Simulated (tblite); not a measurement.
**AlClF$_{3}$ (charge −1): geometry relaxation**

The run: geometry relaxation of AlClF$_{3}$, charge −1, SMILES [F][Al-]([F])([F])[Cl]. Method and program: GFN2-xTB geometry optimisation, gas phase (tblite 0.8.0).

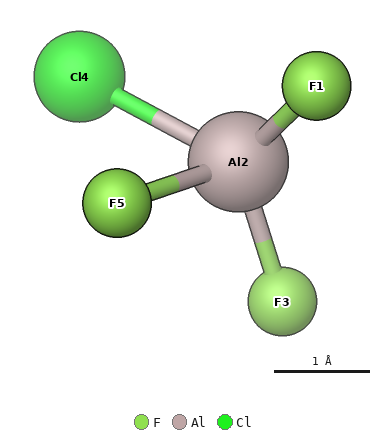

Figure 1. The input geometry (ball-and-stick view, seen at an oblique angle; atoms are numbered from 1 in the order of the input). Sticks mark near contacts. Bond lengths as drawn: Al–Cl 2.08 Å and Al–F 1.62 to 1.90 Å.

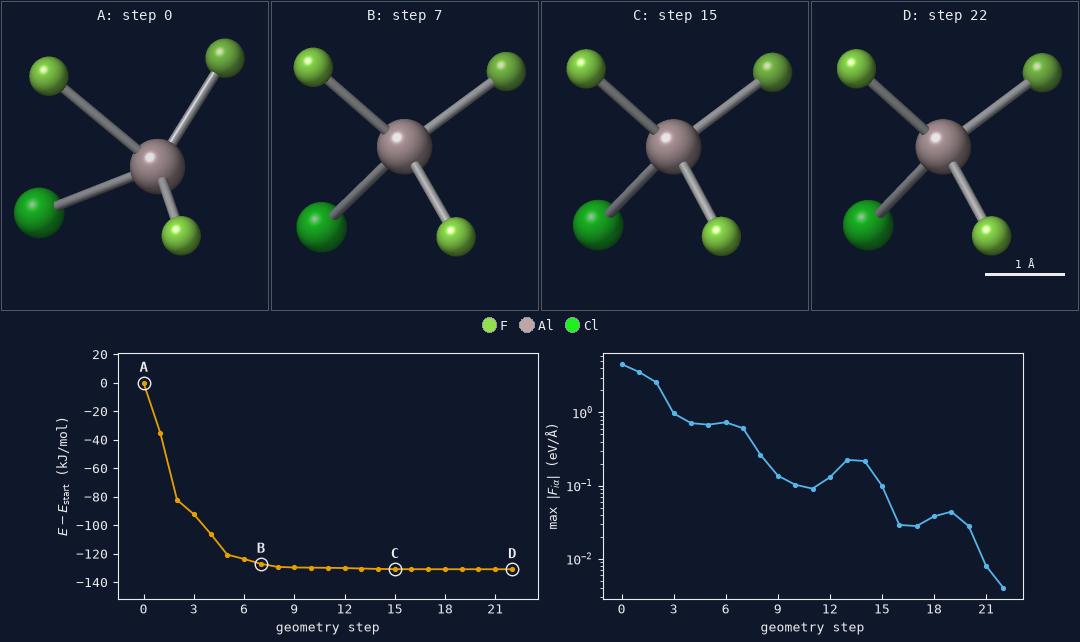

Figure 2. Frames of the relaxation (ball-and-stick view, seen at a tilt) above the curves, on which the letters mark them (steps are counted from 0).

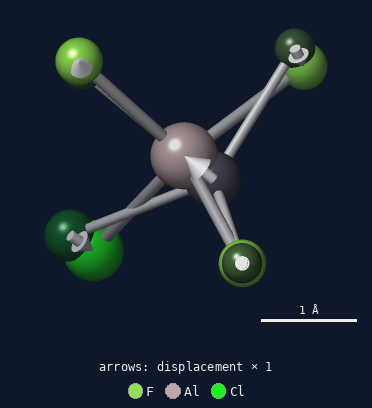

Figure 3. Start (faint) and end (solid) with the displacements as white arrows, at true length (ball-and-stick view, seen at a tilt). The two geometries are laid on each other by the best rigid fit. The energy falls by 130.8 kJ/mol in 22 geometry steps. The largest force component goes from 4.6 to 0.004 eV/Å. The atom that moves furthest after the best rigid fit is Al2 (0.42 Å). Largest moves by element: Al 0.42 Å, Cl 0.33 Å, F 0.32 Å. Among the contacts that change: Al2–F5 1.900 → 1.685 Å, Al2–F3 1.619 → 1.685 Å, F1–Al2 1.656 → 1.685 Å, Al2–Cl4 2.083 → 2.102 Å. Among the angles that change: Cl4–Al2–F5 81.3° → 109.7°, F1–Al2–F5 86.4° → 109.2°, F1–Al2–F3 121.1° → 109.5°. (Atoms are counted from 1 in the order of the input.)

The input and output of the run follow.

## The input
```
{"job": {"kind": "relax", "xc": "GFN2-xTB", "basis": "xTB"}, "charge": -1, "multiplicity": 1}
F     -0.883700    -1.448700    -0.194100
Al    -0.098800     0.006400    -0.282500
F     -0.848900     1.327800    -0.842300
Cl     1.877800     0.136900     0.360300
F     -0.414300     0.153300     1.585800
```

The first line tells a small driver script what to run in tblite; the rest is the geometry in Å.

Launch command:
```bash
OMP_NUM_THREADS=1 python <driver script> task.json out
```

## Output
```
step      E/eV     max force
  0    -553.91184    4.587
  1    -554.27658    3.655
  2    -554.76336    2.822
  3    -554.86760    1.206
  4    -555.00912    0.769
  5    -555.16175    0.757
  6    -555.19300    0.766
  7    -555.22827    0.617
  8    -555.25058    0.273
  9    -555.25513    0.150
 10    -555.25619    0.126
 11    -555.25746    0.100
 12    -555.25913    0.156
 13    -555.26242    0.243
 14    -555.26551    0.224
 15    -555.26715    0.101
 16    -555.26750    0.031
 17    -555.26758    0.033
 18    -555.26768    0.045
 19    -555.26780    0.045
 20    -555.26788    0.028
 21    -555.26791    0.011
 22    -555.26791    0.005
```

## Trajectory as extended XYZ (Å, eV, eV/Å), 19 of the 23 frames kept, from step=0 to step=22
```
5
Properties=species:S:1:pos:R:3:forces:R:3 step=0 energy=-553.91184
F    -0.8837   -1.4487   -0.1941   -0.1150  -0.7320  -1.2370
Al   -0.0988    0.0064   -0.2825    0.2010  -0.3570   4.5690
F    -0.8489    1.3278   -0.8423   -0.4540   0.9210  -1.2580
Cl    1.8778    0.1369    0.3603    0.9060  -0.0980  -1.2000
F    -0.4143    0.1533    1.5858   -0.5390   0.2650  -0.8740
5
Properties=species:S:1:pos:R:3:forces:R:3 step=1 energy=-554.27658
F    -0.8854   -1.4591   -0.2118   -0.0400  -0.5980  -1.1290
Al   -0.0959    0.0013   -0.2172   -0.5440   0.4840   3.5820
F    -0.8554    1.3410   -0.8603    0.1060  -0.0460  -0.7340
Cl    1.8907    0.1355    0.3432    0.9870  -0.0870  -1.0530
F    -0.4220    0.1571    1.5733   -0.5090   0.2470  -0.6650
5
Properties=species:S:1:pos:R:3:forces:R:3 step=2 energy=-554.76336
F    -0.8883   -1.4919   -0.2720    0.4140   0.3510  -0.5950
Al   -0.1158    0.0170   -0.0189   -0.6270   0.2260  -1.5310
F    -0.8562    1.3496   -0.9046    0.6570  -1.0120   0.2740
Cl    1.9414    0.1309    0.2865    0.5810  -0.0730  -0.7290
F    -0.4490    0.1702    1.5362   -1.0250   0.5080   2.5800
5
Properties=species:S:1:pos:R:3:forces:R:3 step=4 energy=-555.00912
F    -0.8726   -1.4832   -0.3055    0.3080   0.2550  -0.4860
Al   -0.1382    0.0228   -0.0231   -0.2100   0.1900   0.7150
F    -0.8350    1.3187   -0.9050    0.3820  -0.5840   0.0510
Cl    1.9669    0.1270    0.2478   -0.0810  -0.0880  -0.6180
F    -0.4891    0.1904    1.6129   -0.3990   0.2270   0.3390
5
Properties=species:S:1:pos:R:3:forces:R:3 step=5 energy=-555.16175
F    -0.8465   -1.4747   -0.3740    0.3200   0.4460  -0.1050
Al   -0.1693    0.0352    0.0513    0.3070  -0.1900   0.5870
F    -0.8025    1.2732   -0.9179    0.1740  -0.2620   0.0940
Cl    2.0039    0.1185    0.1698   -0.6810  -0.0820  -0.3200
F    -0.5535    0.2236    1.6981   -0.1210   0.0880  -0.2560
5
Properties=species:S:1:pos:R:3:forces:R:3 step=6 energy=-555.19300
F    -0.8330   -1.4648   -0.3980    0.2910   0.4170   0.0160
Al   -0.1747    0.0358    0.0831    0.3780  -0.1980   0.3390
F    -0.7892    1.2542   -0.9207    0.1320  -0.1950   0.1470
Cl    2.0058    0.1145    0.1393   -0.7340  -0.0780  -0.2030
F    -0.5770    0.2360    1.7234   -0.0670   0.0540  -0.2990
5
Properties=species:S:1:pos:R:3:forces:R:3 step=7 energy=-555.22827
F    -0.8122   -1.4449   -0.4214    0.2020   0.2270   0.0950
Al   -0.1724    0.0328    0.1189    0.3570  -0.0780   0.0420
F    -0.7718    1.2291   -0.9190    0.0790  -0.0990   0.1850
Cl    1.9912    0.1086    0.1040   -0.6080  -0.0740  -0.0760
F    -0.6029    0.2501    1.7447   -0.0300   0.0240  -0.2460
5
Properties=species:S:1:pos:R:3:forces:R:3 step=9 energy=-555.25513
F    -0.7900   -1.4216   -0.4266    0.0550  -0.1370   0.0290
Al   -0.1529    0.0282    0.1354    0.0130   0.0980  -0.0510
F    -0.7577    1.2097   -0.9060    0.0010   0.0700   0.0900
Cl    1.9489    0.1014    0.0835   -0.0220  -0.0590  -0.0250
F    -0.6162    0.2581    1.7408   -0.0470   0.0280  -0.0430
5
Properties=species:S:1:pos:R:3:forces:R:3 step=10 energy=-555.25619
F    -0.7902   -1.4246   -0.4231    0.0690  -0.1030   0.0230
Al   -0.1512    0.0295    0.1312   -0.0320   0.0430  -0.0270
F    -0.7592    1.2130   -0.9037   -0.0040   0.0800   0.0640
Cl    1.9468    0.1007    0.0865    0.0230  -0.0560  -0.0390
F    -0.6142    0.2571    1.7363   -0.0560   0.0360  -0.0220
5
Properties=species:S:1:pos:R:3:forces:R:3 step=11 energy=-555.25746
F    -0.7887   -1.4302   -0.4189    0.0910  -0.0350   0.0240
Al   -0.1504    0.0318    0.1262   -0.0650  -0.0470   0.0030
F    -0.7608    1.2185   -0.9000   -0.0120   0.0900   0.0310
Cl    1.9455    0.0987    0.0886    0.0490  -0.0510  -0.0520
F    -0.6135    0.2570    1.7311   -0.0630   0.0430  -0.0060
5
Properties=species:S:1:pos:R:3:forces:R:3 step=12 energy=-555.25913
F    -0.7832   -1.4371   -0.4152    0.1050   0.0320   0.0270
Al   -0.1507    0.0340    0.1229   -0.0820  -0.1300   0.0260
F    -0.7617    1.2254   -0.8943   -0.0240   0.0980   0.0000
Cl    1.9440    0.0943    0.0871    0.0660  -0.0450  -0.0570
F    -0.6165    0.2591    1.7266   -0.0650   0.0450   0.0040
5
Properties=species:S:1:pos:R:3:forces:R:3 step=13 energy=-555.26242
F    -0.7666   -1.4500   -0.4098    0.1040   0.1210   0.0310
Al   -0.1529    0.0369    0.1203   -0.0790  -0.2250   0.0450
F    -0.7619    1.2394   -0.8815   -0.0430   0.0950  -0.0390
Cl    1.9412    0.0831    0.0781    0.0780  -0.0310  -0.0520
F    -0.6279    0.2665    1.7201   -0.0600   0.0410   0.0150
5
Properties=species:S:1:pos:R:3:forces:R:3 step=15 energy=-555.26715
F    -0.7298   -1.4643   -0.4061    0.0190   0.0890   0.0180
Al   -0.1597    0.0349    0.1259    0.0060  -0.1000   0.0120
F    -0.7593    1.2597   -0.8604   -0.0400   0.0150  -0.0200
Cl    1.9380    0.0609    0.0515    0.0420  -0.0100  -0.0090
F    -0.6573    0.2844    1.7162   -0.0270   0.0060  -0.0010
5
Properties=species:S:1:pos:R:3:forces:R:3 step=16 energy=-555.26750
F    -0.7275   -1.4620   -0.4072   -0.0060   0.0280   0.0050
Al   -0.1602    0.0329    0.1283    0.0270  -0.0080   0.0000
F    -0.7590    1.2591   -0.8603   -0.0290  -0.0090   0.0040
Cl    1.9388    0.0599    0.0486    0.0270  -0.0100   0.0000
F    -0.6601    0.2859    1.7177   -0.0190   0.0000  -0.0100
5
Properties=species:S:1:pos:R:3:forces:R:3 step=17 energy=-555.26758
F    -0.7283   -1.4604   -0.4076   -0.0090   0.0080   0.0010
Al   -0.1597    0.0324    0.1288    0.0280   0.0180  -0.0030
F    -0.7595    1.2580   -0.8610   -0.0230  -0.0140   0.0120
Cl    1.9396    0.0603    0.0488    0.0210  -0.0110   0.0010
F    -0.6601    0.2856    1.7181   -0.0160  -0.0010  -0.0110
5
Properties=species:S:1:pos:R:3:forces:R:3 step=18 energy=-555.26768
F    -0.7294   -1.4586   -0.4078   -0.0100  -0.0090  -0.0030
Al   -0.1585    0.0321    0.1292    0.0230   0.0380  -0.0050
F    -0.7607    1.2567   -0.8614   -0.0150  -0.0180   0.0180
Cl    1.9411    0.0603    0.0491    0.0140  -0.0110   0.0020
F    -0.6605    0.2853    1.7181   -0.0120  -0.0010  -0.0120
5
Properties=species:S:1:pos:R:3:forces:R:3 step=20 energy=-555.26788
F    -0.7291   -1.4568   -0.4070    0.0000  -0.0120  -0.0050
Al   -0.1549    0.0332    0.1290   -0.0040   0.0280  -0.0030
F    -0.7649    1.2558   -0.8591    0.0010  -0.0110   0.0120
Cl    1.9451    0.0577    0.0484   -0.0010  -0.0060   0.0030
F    -0.6642    0.2859    1.7158    0.0040   0.0020  -0.0060
5
Properties=species:S:1:pos:R:3:forces:R:3 step=21 energy=-555.26791
F    -0.7281   -1.4574   -0.4065    0.0030  -0.0020  -0.0040
Al   -0.1545    0.0339    0.1287   -0.0070   0.0080   0.0000
F    -0.7655    1.2564   -0.8578   -0.0010  -0.0050   0.0040
Cl    1.9454    0.0565    0.0479   -0.0010  -0.0040   0.0030
F    -0.6653    0.2864    1.7149    0.0050   0.0020  -0.0030
5
Properties=species:S:1:pos:R:3:forces:R:3 step=22 energy=-555.26791
F    -0.7276   -1.4578   -0.4065    0.0040   0.0020  -0.0030
Al   -0.1547    0.0341    0.1286   -0.0040   0.0000   0.0010
F    -0.7656    1.2566   -0.8575   -0.0030  -0.0020   0.0000
Cl    1.9452    0.0562    0.0478   -0.0010  -0.0030   0.0030
F    -0.6654    0.2866    1.7147    0.0040   0.0020  -0.0010
```

## Results in brief

- outcome: converged
- total energy: −555.2679 eV
- hardware: 1 CPU thread, shared host
- peak memory: 0.59 GiB

The GFN2-xTB geometry optimisation behind this (5 atoms in its input) took 0.16 s on one thread of Arm Neoverse V1. The machine was shared with other jobs.
